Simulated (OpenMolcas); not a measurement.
# One shape, several levels: B2H5F (diborane mono F)

Aim: a comparison of 6 runs (HF/def2-SVP, BLYP/def2-SVP, PBE0/def2-SVP, TPSSh/pcseg-1, PBE0/def2-SVPD, CCSD(T)/6-31+G*) of B2H5F (diborane mono F). 

Program for the calculation: OpenMolcas 26.06.

7 further runs of the same task are left out: 1 that didn't finish, 6 set aside as unsound or not needed.

### Step 1. The system as given

The species is B2H5F (8 atoms), meant as a singlet with charge 0. Geometry: relaxed at GFN2-xTB.

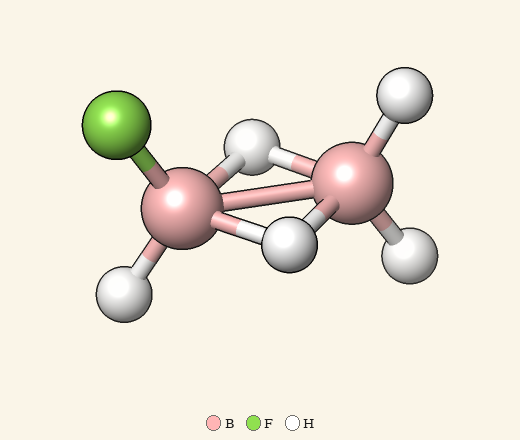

Viewed from a chosen angle; boron pink, fluorine green, hydrogen white.

### Step 2. Energy and gradient at HF/def2-SVP (run 1)

test.inp

```
&GATEWAY
 BasLib=$CurrDir
 Coord
 8
 angstrom
 B       -0.132740       0.873720      -0.200550
 F       -0.261260       1.211590      -1.488750
 H       -0.202250       1.754750       0.574700
 H        0.963800       0.091750      -0.022450
 B        0.136330      -0.877150       0.242810
 H        0.194480      -1.712330      -0.575730
 H        0.248600      -1.176790       1.369710
 H       -0.946950      -0.165540       0.100260
 Basis=def2-SVP
 Group=NoSym

&SEWARD

&SCF
 Thresholds=1e-10 1e-07 1e-07 1e-05
 PrOrbitals=1

&ALASKA
```

The basis set def2-SVP is read from a file made from the Basis Set Exchange's data (not shown).

Launch:

```console
$ export MOLCAS_MEM=1860
$ pymolcas test.inp > test.log
```

Output:

```text
--- Start Module: gateway ---
[...]
--- Stop Module: gateway /rc=_RC_ALL_IS_WELL_ ---
[...]
      Basis functions           67
[...]
--- Start Module: scf ---
[...]
       Convergence after  12 Iterations
[...]
::    Total SCF energy                               -151.6144374278
[...]
      Total spin, S                                     0.0000000000
[...]
      Total electronic charge=   24.000000
      Total            charge=   -0.000000
[...]
      Dipole Moment (debye):
      Origin of the operator (angstrom)=   -0.1013    0.4725   -0.5724
                   X=  9.3944E-02               Y= -1.7929E-01               Z=  1.0900E+00           Total=  1.1086E+00
      Quadrupole Moment (debye*angstrom):
[...]
 *              Molecular gradients               *
 **************************************************
  Irreducible representation: a
 ------------------------------------------------------------------------------------------
                              X                       Y                       Z
 ------------------------------------------------------------------------------------------
  B1               -1.37494208693495E-04    7.03349756791738E-03    1.74227461955274E-02
  F2               -1.08563265690309E-03    5.93284922020487E-03   -3.64169343873932E-03
  H3               -7.45441763453369E-04   -1.11678719935648E-03   -1.25479669507429E-02
  H4               -6.11447848903701E-03   -1.99229187550000E-03   -1.28504214494471E-03
  B5                2.25759128755587E-03   -1.27302225299584E-02    2.89904998786383E-03
  H6                1.42150350733283E-04    4.69659877924400E-03    1.26530413166679E-02
  H7               -5.28904282597442E-04   -2.22572290553813E-03   -1.31776247808406E-02
  H8                6.21220976239734E-03    4.02078942988049E-04   -2.32251018481466E-03
[...]
```

Run time: 4.2 s. Hardware: 1 thread of Intel Xeon at 2.80GHz (Skylake/Cascade Lake), shared host; peak memory 0.41 GiB.

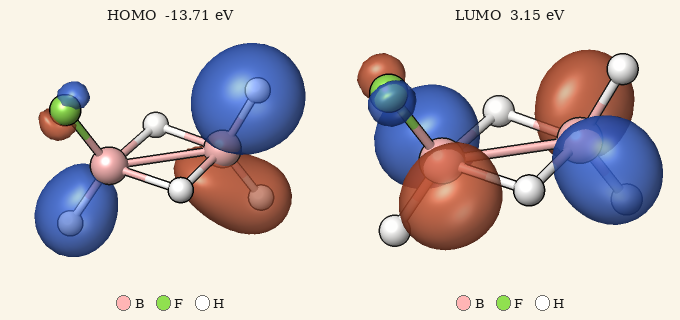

Frontier orbitals of this run, surfaces at ±0.2 Å^-3/2.

### Step 3. Energy and gradient at BLYP/def2-SVP (run 2)

mol.xyz

```xyz
8

B     -0.132740     0.873720    -0.200550
F     -0.261260     1.211590    -1.488750
H     -0.202250     1.754750     0.574700
H      0.963800     0.091750    -0.022450
B      0.136330    -0.877150     0.242810
H      0.194480    -1.712330    -0.575730
H      0.248600    -1.176790     1.369710
H     -0.946950    -0.165540     0.100260
```

mol.inp

```
>>> EXPORT MOLCAS_PRINT=2

&gateway
 baslib = $CurrDir
 coord = mol.xyz
 basis = def2-SVP
 group = NoSym

&seward
 gridinput
 Grid=UltraFine
 End of Grid

&scf
 ksdft = BLYP
 thresholds = 1e-10 1e-07 1e-07 1e-05
 prorbitals = 1 1

&alaska
```

The basis set def2-SVP is read from a file made from the Basis Set Exchange's data (not shown).

Launch:

```console
$ export MOLCAS_MEM=1860
$ pymolcas mol.inp > mol.log
```

Output:

```text
--- Start Module: gateway ---
[...]
--- Stop Module: gateway /rc=_RC_ALL_IS_WELL_ ---
[...]
      Basis functions           67
[...]
--- Start Module: scf ---
[...]
       Convergence after  15 Iterations
[...]
::    Total KS-DFT energy                            -152.3976028147
[...]
      Total spin, S                                     0.0000000000
[...]
      Total electronic charge=   24.000000
      Total            charge=   -0.000000
[...]
      Dipole Moment (debye):
      Origin of the operator (angstrom)=   -0.1013    0.4725   -0.5724
                   X=  4.0842E-02               Y= -7.7363E-03               Z=  6.2741E-01           Total=  6.2878E-01
      Quadrupole Moment (debye*angstrom):
[...]
 *              Molecular gradients               *
 **************************************************
  Irreducible representation: a
 ------------------------------------------------------------------------------------------
                              X                       Y                       Z
 ------------------------------------------------------------------------------------------
  B1               -9.88484607668427E-04    9.84894097793765E-03    1.10152880803831E-02
  F2                7.48613135456599E-04   -3.43786063187856E-04    1.12841419927694E-02
  H3               -8.01879357049395E-05   -7.92120126254980E-03   -1.68830349411437E-02
  H4               -9.89036478391236E-03    8.33154137583669E-04   -2.67447627266222E-03
  B5                2.62573557818446E-03   -1.51966784054354E-02    3.27138258806525E-03
  H6               -2.18868976524095E-04    9.09982594614611E-03    1.61042078597757E-02
  H7               -1.08343403190059E-03   -4.43571683606203E-04   -1.79988690602388E-02
  H8                8.88699162208662E-03    4.12331635307872E-03   -4.11864024684411E-03
[...]
```

Run time: 23 s. Hardware: 1 thread of Intel Xeon at 2.80GHz (Skylake/Cascade Lake), shared host; peak memory 0.41 GiB.

### Step 4. Energy and forces at PBE0/def2-SVP (run 3)

run.inp

```
* B2FH5 Kohn-Sham DFT

&GATEWAY
  BasLib=$CurrDir
  Coord
  8
  angstrom
  B       -0.132740       0.873720      -0.200550
  F       -0.261260       1.211590      -1.488750
  H       -0.202250       1.754750       0.574700
  H        0.963800       0.091750      -0.022450
  B        0.136330      -0.877150       0.242810
  H        0.194480      -1.712330      -0.575730
  H        0.248600      -1.176790       1.369710
  H       -0.946950      -0.165540       0.100260
  Basis=def2-SVP
  Group=NoSym

&SEWARD
  GridInput
  Grid=UltraFine
  End of Grid

&SCF
  KSDFT=PBE0
  Thresholds=1e-10 1e-07 1e-07 1e-05
  PrOrbitals=1 2

&ALASKA
```

The basis set def2-SVP is read from a file made from the Basis Set Exchange's data (not shown).

Launch:

```console
$ export MOLCAS_MEM=1860
$ pymolcas run.inp > run.log
```

Output:

```text
--- Start Module: gateway ---
[...]
--- Stop Module: gateway /rc=_RC_ALL_IS_WELL_ ---
[...]
      Basis functions           67
[...]
--- Start Module: scf ---
[...]
       Convergence after  13 Iterations
[...]
::    Total KS-DFT energy                            -152.2834589260
[...]
      Total spin, S                                     0.0000000000
[...]
      Total electronic charge=   24.000000
      Total            charge=   -0.000000
[...]
      Dipole Moment (debye):
      Origin of the operator (angstrom)=   -0.1013    0.4725   -0.5724
                   X=  6.0405E-02               Y= -7.3938E-02               Z=  7.9284E-01           Total=  7.9856E-01
      Quadrupole Moment (debye*angstrom):
[...]
 *              Molecular gradients               *
 **************************************************
  Irreducible representation: a
 ------------------------------------------------------------------------------------------
                              X                       Y                       Z
 ------------------------------------------------------------------------------------------
  B1               -1.32890098213356E-03    1.45325369286544E-02    1.66057610380506E-02
  F2               -4.24160269481000E-04    3.41442894034749E-03    9.75451308722342E-04
  H3               -2.62098502005259E-04   -5.98436180390749E-03   -1.56389415517211E-02
  H4               -9.01356178029777E-03    6.02864586352475E-04   -2.39780597033795E-03
  B5                3.79130982099474E-03   -2.23317454496490E-02    5.51009059600749E-03
  H6               -6.28589668016932E-05    7.47798308707370E-03    1.51993616888175E-02
  H7               -8.50547296539883E-04   -1.45654283711805E-03   -1.64952186591609E-02
  H8                8.15081797625306E-03    3.74483654822466E-03   -3.75869845045057E-03
[...]
```

It took 22 s on 1 thread of Intel Xeon at 2.80GHz (Skylake/Cascade Lake), shared host; peak memory 0.41 GiB.

Runs 4 to 5 aren't shown in full; the table further down has their settings and results.

### Step 5. A single-point energy at CCSD(T)/6-31+G(d) (spherical functions) (run 6)

mol.xyz is that of step 3.

mol.inp

```
&GATEWAY
BasLib=$CurrDir
Coord=mol.xyz
Basis=6-31pGs
Group=NoSym
&SEWARD
&SCF
Thresholds=1e-10 1e-07 1e-07 1e-05
PrOrbitals=1 2
&RASSCF
FileOrb=$Project.ScfOrb
Spin=1
Nactel=0 0 0
Inactive=12
Ras2=0
OutOrbitals=Canonical
OrbListing=Nothing
&MOTRA
JobIph
Frozen=3
&CCSDT
CCT
Triples=2
Iterations=80
Accuracy=1e-08
Extrapolation=5 4
```

The basis set 6-31+G* is read from a file made from the Basis Set Exchange's data (not shown).

Launch:

```console
$ export MOLCAS_MEM=1860
$ pymolcas mol.inp > mol.log
```

Output:

```text
--- Start Module: gateway ---
[...]
--- Stop Module: gateway /rc=_RC_ALL_IS_WELL_ ---
[...]
      Basis functions           64
[...]
       Convergence after  12 Iterations
[...]
::    Total SCF energy                               -151.7294547191
[...]
      Total spin, S                                     0.0000000000
[...]
      Number of active orbitals                  0
[...]
      Spin quantum number                      0.0
[...]
      Active orbitals                            0
[...]
      Number of CSFs                             1
[...]
      Number of root(s) required                 1
[...]
      Convergence after  4 iterations
[...]
      Natural orbitals and occupation numbers for root  1
      ************************************************************************************************************************
      *                                                    Final results                                                     *
      ************************************************************************************************************************
[...]
::    RASSCF root number  1 Total energy:   -151.72945472
[...]
      Total electronic charge=   24.000000
      Total            charge=   -0.000000
[...]
      Dipole Moment (debye):
      Origin of the operator (angstrom)=   -0.1013    0.4725   -0.5724
                   X=  1.0326E-01               Y= -2.1637E-01               Z=  1.1584E+00           Total=  1.1829E+00
      Quadrupole Moment (debye*angstrom):
[...]
--- Start Module: motra ---
[...]
--- Stop Module: motra /rc=_RC_ALL_IS_WELL_ ---
--- Start Module: ccsdt ---
[...]
      Convergence after                    15  Iterations
      Total energy (diff) :    -152.11119263      -0.00000001
[...]
 METHOD                       : CCSD+T(CCSD)+<T3(1)WT1> = CCSD(T)
[...]
       CCSD     =      -152.1111926329934
[...]
```

Run time: 13 s. Hardware: 1 thread of Intel Xeon at 2.80GHz (Skylake/Cascade Lake), shared host; peak memory 0.4 GiB.

### Step 6. All runs side by side

```csv
run,level,integration grid,task,energy (Eh),dipole moment (D) of the reference,HOMO energy (eV),LUMO energy (eV),wall time
1,HF/def2-SVP,–,gradient,-151.614437,1.11,-13.71,3.15,4.2 s
2,BLYP/def2-SVP,UltraFine,gradient,-152.397603,0.63,-8.17,-1.44,23 s
3,PBE0/def2-SVP,UltraFine,gradient,-152.283459,0.80,-9.86,-0.66,22 s
4,TPSSh/pcseg-1,UltraFine,gradient,-152.562762,0.87,-9.26,-1.03,28 s
5,PBE0/def2-SVPD,UltraFine,gradient,-152.292030,0.94,-9.98,-0.86,44 s
6,CCSD(T)/6-31+G* (spherical functions),–,energy,-152.120621,1.18,-13.78,1.82,13 s
```

### Step 7. Results

| quantity | value |
| --- | --- |
| run 6: total energy | -152.12062 Eh |
| run 6: dipole moment (mean-field density) | 1.18 D |
| run 6: HOMO energy (Hartree–Fock orbitals) | -13.78 eV |
| run 6: LUMO energy (Hartree–Fock orbitals) | 1.82 eV |
| run 6: HOMO–LUMO gap (Hartree–Fock orbitals) | 15.59 eV |
| run 6: correlation energy (3 core orbitals frozen) | -391.2 mEh |
| run 6: (T) correction | -9.43 mEh |

What this shows: Over runs 1, 2, 3, 4, 5 the dipole moment (its size) runs from 0.63 D (BLYP/def2-SVP) to 1.11 D (HF/def2-SVP). Over runs 1, 2, 3, 4, 5 the HOMO–LUMO gap runs from 6.73 eV (BLYP/def2-SVP) to 16.87 eV (HF/def2-SVP). Exact exchange widens orbital gaps. Totals of different functionals can't be ranked against each other. All runs together took 2.2 min, the longest 44 s.
